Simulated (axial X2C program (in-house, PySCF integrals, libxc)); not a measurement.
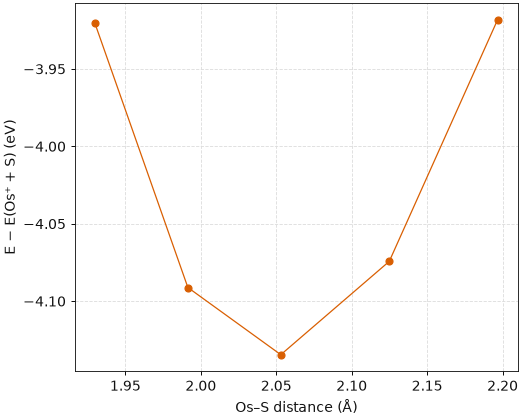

Energy at 5 bond lengths, for one set of occupations held fixed; the line joins the points. The lowest point is at 2.05 Å; the points are too few or too rough near it for spectroscopic constants. The lowest point lies 4.13 eV below Os⁺ + S.

**Relativistic diatomic calculation, with input and output: OsS⁺**

OsS⁺, single determinant with Ω = 5/2. Computed at this level: PBE0, two-component X2C with atomic mean-field Coulomb and Gaunt terms, Os dyall-cv3z, S dyall-av3z (cores contracted) (axial X2C program (in-house, PySCF integrals, libxc)).

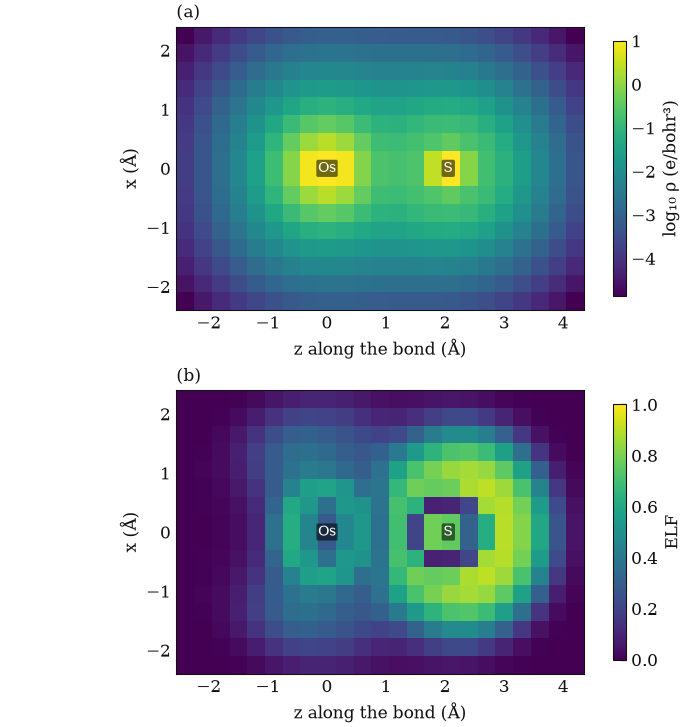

(a) electron density on a logarithmic scale; (b) electron localisation function, in a plane that holds the axis, at 2.05 Å, on points 0.3 Å apart (one half computed, the other mirrored); the structure near the nuclei is finer than these points.

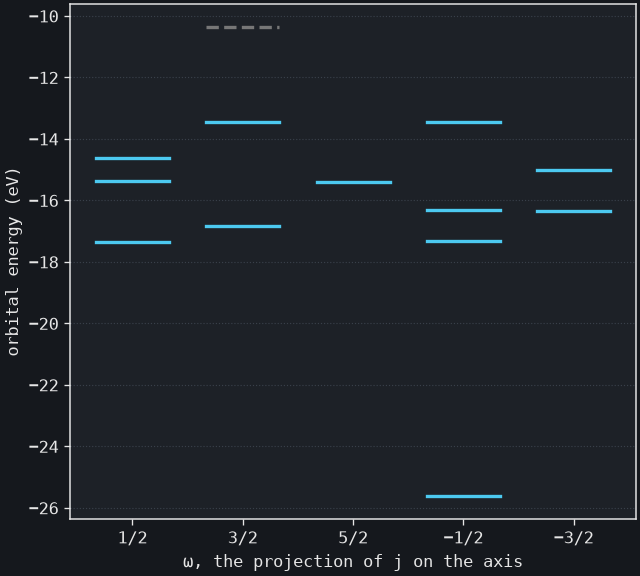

Orbital energies near the frontier at 2.05 Å, filled (solid) and empty (dashed). The highest filled spinor (−1/2; 53 % S p, 28 % Os d) lies at −13.44 eV, the lowest empty one (3/2; 78 % Os d, 13 % S p) at −10.37 eV.

These pictures come from the run below.

### Input file
```
{"zs": [76, 16], "q": 1, "bas": ["dyall-cv3z", "dyall-av3z"], "levels": ["PBE0", "HF", "BLYP"], "cc": true, "r0": 2.1, "thr": -2.0, "nmax": 90, "npts": 10, "nst": 2, "ntry": 6}
```

The line is the task of a batch: nuclear charges, charge, bases, the levels to run, a first guess of the distance and further settings. This report covers PBE0 with spin-orbit coupling. The log is that of the reference distance 2.053 Å.

Launched within a batch (the task file carries these settings):
```bash
python <driver script> task.json out
```

### Output
```
two-component X2C + atomic mean field  PBE0
basis functions 240  fitting functions 1198  grid points 5078
iter        total energy     max residual
   1     -17645.278491280     7.00e+01
   2     -17647.798805381     6.62e+01
   3     -17649.485697200     6.52e+01
   4     -17651.803793822     4.77e+01
   5     -17653.711187982     2.82e+00
   6     -17653.877295080     9.46e+00
   7     -17654.088096457     5.20e+00
   8     -17654.140290757     5.97e+00
   9     -17654.197204979     2.43e+00
  10     -17654.220001207     2.86e+00
  11     -17654.250435961     8.20e-01
  12     -17654.255276019     7.44e-01
  13     -17654.264067701     4.50e-01
  14     -17654.267458438     2.41e-01
  15     -17654.270933209     2.63e-01
  16     -17654.272648508     1.76e-01
  17     -17654.273372677     2.31e-01
  18     -17654.273723804     1.14e-01
  19     -17654.273956026     5.45e-02
  20     -17654.274036585     5.84e-02
  21     -17654.274100325     2.87e-02
  22     -17654.274138664     1.94e-02
  23     -17654.274154240     2.61e-02
  24     -17654.274165909     2.55e-02
  25     -17654.274171997     1.03e-02
  26     -17654.274174436     6.88e-03
  27     -17654.274175603     7.23e-03
  28     -17654.274176153     4.47e-03
  29     -17654.274176533     1.56e-03
  30     -17654.274176790     2.59e-03
  31     -17654.274176921     9.78e-04
  32     -17654.274176988     3.88e-04
  33     -17654.274177031     5.56e-04
  34     -17654.274177058     7.51e-04
  35     -17654.274177078     4.24e-04
  36     -17654.274177093     3.34e-04
  37     -17654.274177101     7.00e-04
  38     -17654.274177107     6.20e-04
  39     -17654.274177115     3.56e-04
  40     -17654.274177117     2.58e-04
  41     -17654.274177118     8.55e-05
  42     -17654.274177119     8.02e-05
  43     -17654.274177120     9.21e-05
  44     -17654.274177120     3.57e-05
  45     -17654.274177120     2.47e-05
  46     -17654.274177120     2.13e-05
  47     -17654.274177120     3.93e-05
  48     -17654.274177120     1.89e-05
converged
one-electron -24800.24781251  Coulomb 7218.01426917  exact exchange -91.03533865  xc functional -278.97968919  nuclear repulsion 313.43374987  atomic mean-field constant -15.45935581
```

### The points of the curve

| R (Å) | E (hartree) | dipole (D; origin at the first atom, positive when the second is positive) | highest filled (eV) | lowest empty (eV) |
| --- | --- | --- | --- | --- |
| 1.930 | −17654.266312 | 0.82 | −13.16 | −10.28 |
| 1.991 | −17654.272582 | 0.66 | −13.30 | −10.37 |
| 2.053 | −17654.274177 | 0.50 | −13.44 | −10.37 |
| 2.125 | −17654.271961 | 0.43 | −13.47 | −10.31 |
| 2.197 | −17654.266226 | 0.46 | −13.53 | −10.23 |

### Key numbers

- outcome: converged
- hardware: 1 thread of Arm Neoverse V1, 24 GiB of memory available, shared host
- wall time: 33 s
- peak memory: 0.9 GiB

### Notes

Caveats: curve is not smooth near the minimum; 5 of the 10 points asked for were kept.
